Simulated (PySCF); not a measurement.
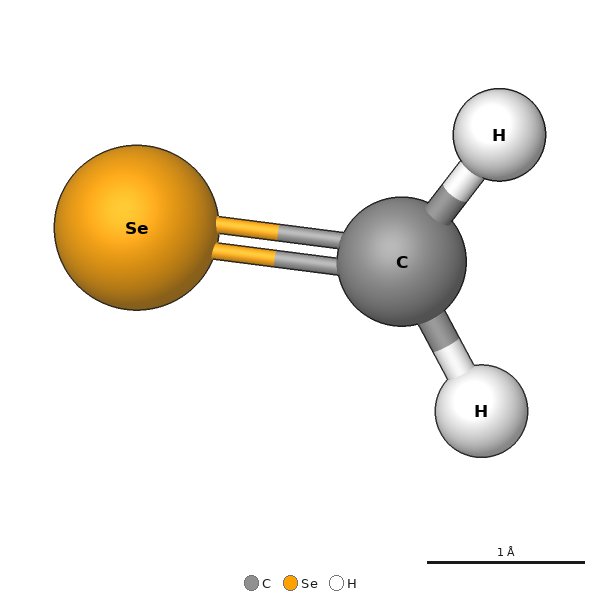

The picture comes from a calculation with PySCF.

Ball-and-stick drawing of a structure. Multiple sticks mark multiple bonds (one Kekulé form).

> What is the molecular formula?

CH2Se, 4 atoms: 1 carbon, 2 hydrogen and 1 selenium.

> What is its SMILES?

C=[Se]

> Count the bonded pairs by element.

2 C–H, 1 C–Se.

> What is the point group of this geometry?

C2v.

Run time: the PBE0-D3(BJ)/def2-SVP geometry optimisation behind this took 3.5 s (wall time) on one thread of Intel Xeon Platinum 8375C. Shared host.
